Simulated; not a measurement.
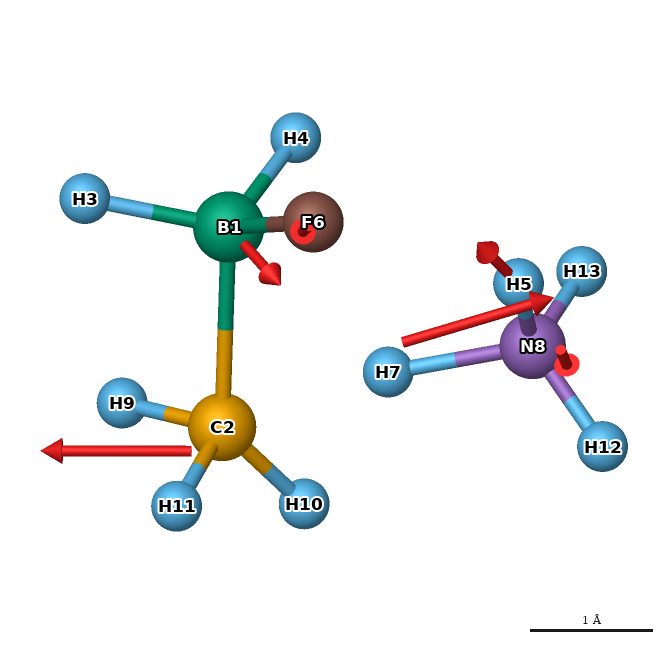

Arrows show the forces on the atoms, 2 Å of arrow for 1 eV/Å; forces under a tenth of the largest aren't drawn. Level of theory: PBE0-D4/def2-SVP.

Question: Along which bond is the force strongest?

Answer: H7–N8, now 1.239 Å: the forces pull its atoms together, so a first step downhill shortens it.

List the force components in the frame of the picture (x right, y up, z towards the viewer), in eV/Å.

```json
{"atom": "B1", "Fx": "0.15", "Fy": "−0.17", "Fz": "0.20"}
{"atom": "C2", "Fx": "−0.62", "Fy": "0.00", "Fz": "−0.04"}
{"atom": "H3", "Fx": "−0.01", "Fy": "0.00", "Fz": "0.00"}
{"atom": "H4", "Fx": "0.00", "Fy": "−0.02", "Fz": "−0.01"}
{"atom": "H5", "Fx": "−0.13", "Fy": "0.13", "Fz": "0.21"}
{"atom": "F6", "Fx": "−0.04", "Fy": "−0.04", "Fz": "−0.27"}
{"atom": "H7", "Fx": "0.63", "Fy": "0.19", "Fz": "0.10"}
{"atom": "N8", "Fx": "0.04", "Fy": "−0.10", "Fz": "−0.20"}
{"atom": "H9", "Fx": "−0.02", "Fy": "−0.03", "Fz": "−0.02"}
{"atom": "H10", "Fx": "0.00", "Fy": "0.01", "Fz": "0.01"}
{"atom": "H11", "Fx": "0.00", "Fy": "0.02", "Fz": "0.00"}
{"atom": "H12", "Fx": "0.00", "Fy": "0.01", "Fz": "0.00"}
{"atom": "H13", "Fx": "0.01", "Fy": "0.00", "Fz": "0.01"}
```

The PBE0-D4/def2-SVP run behind this (13 atoms in its input) took 51 s of wall time on 4 threads of Arm Neoverse V2. The command was `dft run in.yaml --threads 4 --pin off --events-out ev --progress --plain --max-ram 9574MiB`. The host was shared, so the time is rough. The program was a development build.
